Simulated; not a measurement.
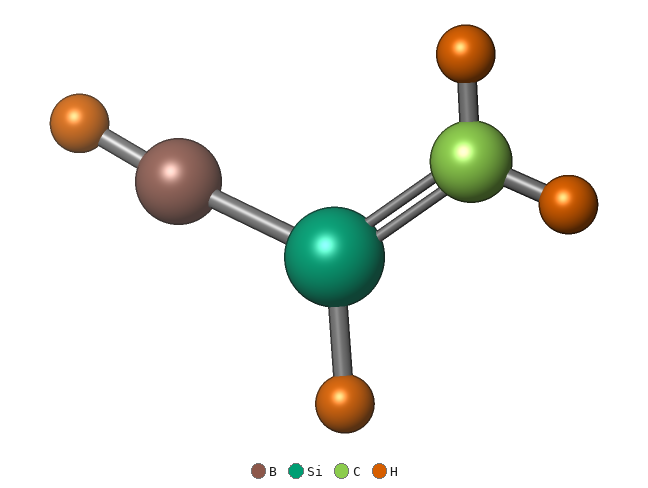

Rendered structure (ball-and-stick style).

State: neutral, doublet.

Identify the structure.

The molecule is CH₄BSi. Its SMILES string is `[BH][SiH]=C`. It has no ring. Among its groups: Si–H bond, B–H bond. This geometry has C1 symmetry. It is an open-shell species. Coordination, clear cases only: 1 Si trigonal planar; 1 C trigonal planar.

The parts below concern this one geometry. Atoms keep their numbers from picture to picture. The geometry was computed by an optimisation with PBE0-D4/def2-TZVP. No frequency run is at hand to confirm it as a minimum.

Dipole moment

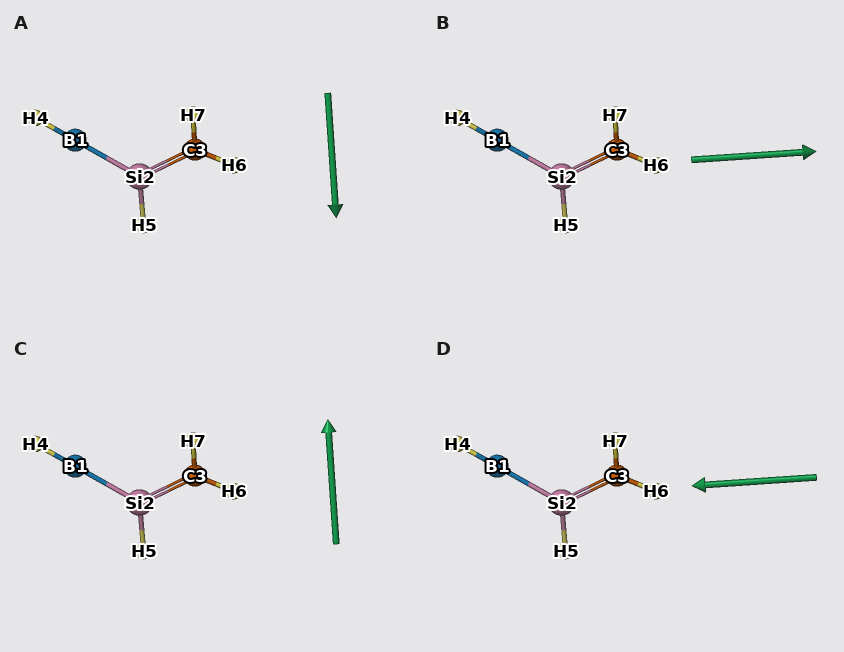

The same molecule four times, each with an arrow. No frequency run is at hand to confirm it as a minimum. Properties computed with UKS PBE0-D4/def2-TZVP.

**Which arrow points along the dipole moment, from the negative to the positive end?**

D. The dipole moment is 0.64 D; it points from the side of H6 to the side of H4 (the outermost atoms at the two ends).

Charges

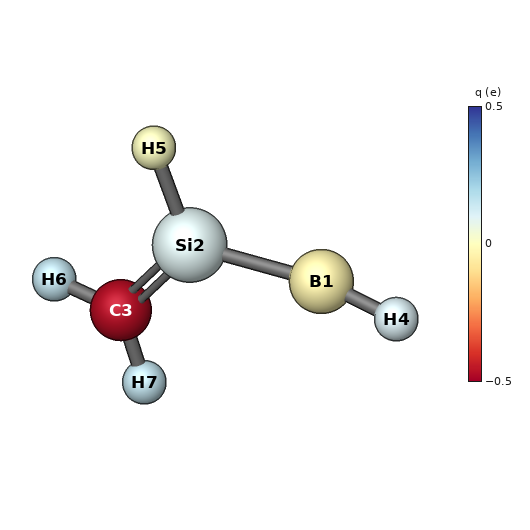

Atoms are coloured by their Mulliken charges. No frequency run is at hand to confirm it as a minimum. Method: UKS PBE0-D4/def2-TZVP.

**Which atom carries the highest charge (most positive or least negative)?**

H6, H7 (0.15 e).

**And the lowest?**

C3 (−0.46 e).

Give the Mulliken charges atom by atom.

```
atom  value (e)
  B1      −0.03
 Si2       0.09
  C3      −0.46
  H4       0.10
  H5       0.01
  H6       0.15
  H7       0.15
```

Electronic properties

No frequency run is at hand to confirm it as a minimum. Properties computed with UKS PBE0-D4/def2-TZVPP.

**What is the HOMO energy (Kohn–Sham orbital)?**

−5.68 eV.

**Give the ⟨S²⟩ of the determinant at this level.**

0.820.

**Estimate the dispersion correction.**

−10.4 kJ/mol.

Mulliken values depend strongly on the basis set and can even reverse the polarity of a bond.

Wall times with 7 atoms in the input: PBE0-D4/def2-TZVPP, 5.5 s; PBE0-D4/def2-TZVP relaxation, 67 s. They ran on 2 threads of Intel Xeon 6975P-C. Launch command: `dft run in.yaml --threads 2 --pin off --events-out ev --progress --plain --max-ram 4352MiB`. This isn't a like-for-like benchmark. The hosts were shared with other jobs. The program was a development build.
